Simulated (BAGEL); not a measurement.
# SiP2H5F (SMILES F[SiH](P)P): HF/STO-3G (density fitting with qzvpp-jkfit)

What is the vertical ionisation energy of SiP2H5F at HF/STO-3G (density fitting with qzvpp-jkfit)? 

The calculation is run with BAGEL 1.2.2.

## (1) The molecule

The species is SiP2H5F (9 atoms), meant as a singlet with charge 0. As SMILES, `F[SiH](P)P`. Geometry: relaxed at GFN2-xTB. This is one conformer, not always the lowest.

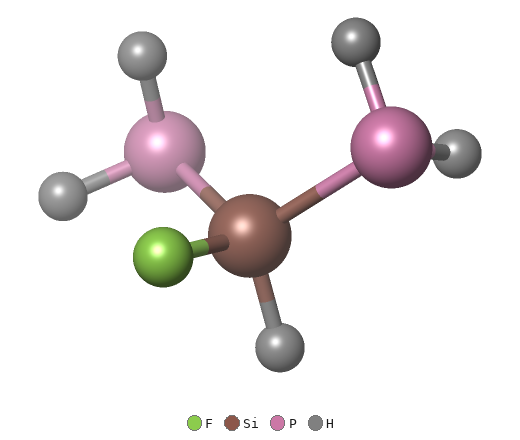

The structure, seen from a chosen angle (fluorine green, silicon brown, phosphorus pink, hydrogen grey).

## (2) The energy at HF/STO-3G (density fitting with qzvpp-jkfit)

The input, job.json:

```json
{ "bagel": [

{
  "title": "molecule",
  "basis": "sto-3g",
  "df_basis": "qzvpp-jkfit",
  "angstrom": "true",
  "geometry": [
    { "atom": "F", "xyz": [      -0.760290,       0.773220,      -1.722020 ] },
    { "atom": "Si", "xyz": [      -0.136480,      -0.299010,      -0.678160 ] },
    { "atom": "P", "xyz": [       1.800070,       0.487030,       0.180000 ] },
    { "atom": "P", "xyz": [      -1.805300,      -0.739370,       0.760640 ] },
    { "atom": "H", "xyz": [       0.139290,      -1.442590,      -1.540680 ] },
    { "atom": "H", "xyz": [       1.207560,       1.557580,       0.834590 ] },
    { "atom": "H", "xyz": [       2.085900,       1.253290,      -0.937600 ] },
    { "atom": "H", "xyz": [      -1.119530,      -1.769520,       1.381260 ] },
    { "atom": "H", "xyz": [      -1.411210,       0.179370,       1.721980 ] }
  ]
},

{ "title": "hf" },

{ "title": "print", "file": "orbitals.molden", "orbitals": "true" }

]}
```

Launch:

```
$ BAGEL_NUM_THREADS=1 BAGEL job.json > job.out
```

The log of the run:

```text
* using 1 threads per process

  ===============================================================
  ===============================================================

  *** Geometry ***

  { "atom" : "F", "xyz" : [     -1.436740,      1.461174,     -3.254146 ] },
  { "atom" : "Si", "xyz" : [     -0.257910,     -0.565047,     -1.281537 ] },
  { "atom" : "P", "xyz" : [      3.401639,      0.920353,      0.340151 ] },
  { "atom" : "P", "xyz" : [     -3.411523,     -1.397207,      1.437401 ] },
  { "atom" : "H", "xyz" : [      0.263220,     -2.726100,     -2.911463 ] },
  { "atom" : "H", "xyz" : [      2.281958,      2.943400,      1.577147 ] },
  { "atom" : "H", "xyz" : [      3.941780,      2.368375,     -1.771807 ] },
  { "atom" : "H", "xyz" : [     -2.115605,     -3.343908,      2.610203 ] },
  { "atom" : "H", "xyz" : [     -2.666800,      0.338960,      3.254071 ] },

  Number of auxiliary basis functions:      551

  Since a DF basis is specified, we compute 2- and 3-index integrals:
    o Being stored without compression. Storage requirement is 0.006 GB

  Number of basis functions:       37
  Number of electrons      :       58

    * METHOD: MOLECULE                             0.24

  *** RHF ***

  === Nuclear Repulsion ===
   277.3062603611

      * DIIS with orbital gradients will be used.

  === RHF iteration (sto-3g) ===
      0      -1060.34459409          0.01008073           0.04
      1      -1060.40755697          0.00211115           0.03
      2      -1060.41057585          0.00057856           0.03
      3      -1060.41096285          0.00009083           0.03
      4      -1060.41097270          0.00001552           0.03
      5      -1060.41097291          0.00000181           0.03
      6      -1060.41097292          0.00000043           0.03
      7      -1060.41097292          0.00000010           0.03
      8      -1060.41097292          0.00000002           0.04
      9      -1060.41097292          0.00000001           0.03
    * SCF iteration converged.

    * Permanent dipole moment:
           (   -0.263041,     0.100077,    -0.361651) a.u.

    * METHOD: HF                                   0.45

    * METHOD: PRINT                                0.00

  ===============================================================
```

Run time: 0.83 s. Hardware: 1 thread of Arm Neoverse V1, shared host.

## (3) The doublet cation

The input, input.json:

```json
{ "bagel" : [

{
  "title" : "molecule",
  "basis" : "sto-3g",
  "df_basis" : "qzvpp-jkfit",
  "angstrom" : true,
  "geometry" : [
    { "atom" : "F", "xyz" : [      -0.760290,       0.773220,      -1.722020 ] },
    { "atom" : "Si", "xyz" : [      -0.136480,      -0.299010,      -0.678160 ] },
    { "atom" : "P", "xyz" : [       1.800070,       0.487030,       0.180000 ] },
    { "atom" : "P", "xyz" : [      -1.805300,      -0.739370,       0.760640 ] },
    { "atom" : "H", "xyz" : [       0.139290,      -1.442590,      -1.540680 ] },
    { "atom" : "H", "xyz" : [       1.207560,       1.557580,       0.834590 ] },
    { "atom" : "H", "xyz" : [       2.085900,       1.253290,      -0.937600 ] },
    { "atom" : "H", "xyz" : [      -1.119530,      -1.769520,       1.381260 ] },
    { "atom" : "H", "xyz" : [      -1.411210,       0.179370,       1.721980 ] }
  ]
},

{
  "title" : "uhf",
  "charge" : 1,
  "nopen" : 1
},

{
  "title" : "print",
  "file" : "orbitals.molden",
  "orbitals" : true
}

]}
```

Launch:

```
$ BAGEL_NUM_THREADS=1 BAGEL input.json > input.out
```

The log of the run:

```text
* using 1 threads per process

  ===============================================================
  ===============================================================

  *** Geometry ***

  { "atom" : "F", "xyz" : [     -1.436740,      1.461174,     -3.254146 ] },
  { "atom" : "Si", "xyz" : [     -0.257910,     -0.565047,     -1.281537 ] },
  { "atom" : "P", "xyz" : [      3.401639,      0.920353,      0.340151 ] },
  { "atom" : "P", "xyz" : [     -3.411523,     -1.397207,      1.437401 ] },
  { "atom" : "H", "xyz" : [      0.263220,     -2.726100,     -2.911463 ] },
  { "atom" : "H", "xyz" : [      2.281958,      2.943400,      1.577147 ] },
  { "atom" : "H", "xyz" : [      3.941780,      2.368375,     -1.771807 ] },
  { "atom" : "H", "xyz" : [     -2.115605,     -3.343908,      2.610203 ] },
  { "atom" : "H", "xyz" : [     -2.666800,      0.338960,      3.254071 ] },

  Number of auxiliary basis functions:      551

  Since a DF basis is specified, we compute 2- and 3-index integrals:
    o Being stored without compression. Storage requirement is 0.006 GB

  Number of basis functions:       37
  Number of electrons      :       58

    * METHOD: MOLECULE                             0.24

  *** Open-shell HF ***

  === Nuclear Repulsion ===
   277.3062603611

      * DIIS with orbital gradients will be used.

  === UHF iteration (sto-3g) ===
      0      -1060.08373741          0.02347126           0.08
      1      -1060.17364189          0.00736708           0.07
      2      -1060.18298617          0.00240637           0.07
      3      -1060.18456851          0.00074226           0.07
      4      -1060.18548672          0.00032278           0.07
      5      -1060.18572843          0.00024214           0.07
      6      -1060.18580210          0.00021052           0.07
      7      -1060.18590567          0.00020973           0.07
      8      -1060.18592593          0.00020930           0.07
      9      -1060.18600342          0.00020826           0.07
     10      -1060.18669907          0.00029375           0.07
     11      -1060.18656639          0.00013681           0.07
     12      -1060.18657927          0.00060612           0.07
     13      -1060.18632111          0.00030055           0.07
     14      -1060.18659714          0.00024306           0.07
     15      -1060.18673678          0.00025328           0.07
     16      -1060.18679197          0.00004541           0.07
     17      -1060.18679419          0.00001054           0.07
     18      -1060.18679436          0.00001160           0.07
     19      -1060.18679447          0.00000367           0.07
     20      -1060.18679449          0.00000028           0.07
     21      -1060.18679449          0.00000016           0.07
     22      -1060.18679449          0.00000008           0.07
     23      -1060.18679449          0.00000004           0.07
     24      -1060.18679449          0.00000002           0.07
     25      -1060.18679449          0.00000001           0.07
    * SCF iteration converged.

    * S^2 (UHF) is 0.7946

    * Permanent dipole moment:
           (    0.819924,     0.640102,    -1.314930) a.u.

    * METHOD: UHF                                  1.96

    * METHOD: PRINT                                0.00

  ===============================================================
```

Run time: 2.3 s. Hardware: 1 thread of Arm Neoverse V1, shared host.

## (4) What came out

At HF/STO-3G (density fitting with qzvpp-jkfit):

```
                                          quantity           value
                     singlet SiP2H5F: total energy  -1060.41097 Eh
                    singlet SiP2H5F: dipole moment          1.16 D
                      singlet SiP2H5F: HOMO energy        -6.84 eV
                      singlet SiP2H5F: LUMO energy         9.01 eV
                    singlet SiP2H5F: HOMO–LUMO gap        15.85 eV
                      doublet cation: total energy  -1060.18679 Eh
                              doublet cation: ⟨S²⟩           0.795
vertical ionisation energy (to the doublet cation)        6.100 eV
```

The vertical ionisation energy comes to 6.10 eV (589 kJ/mol). The negative HOMO energy of the first species, 6.84 eV, lies 0.74 eV above that difference. In a minimal basis such a difference can be off by several eV, whatever the method.
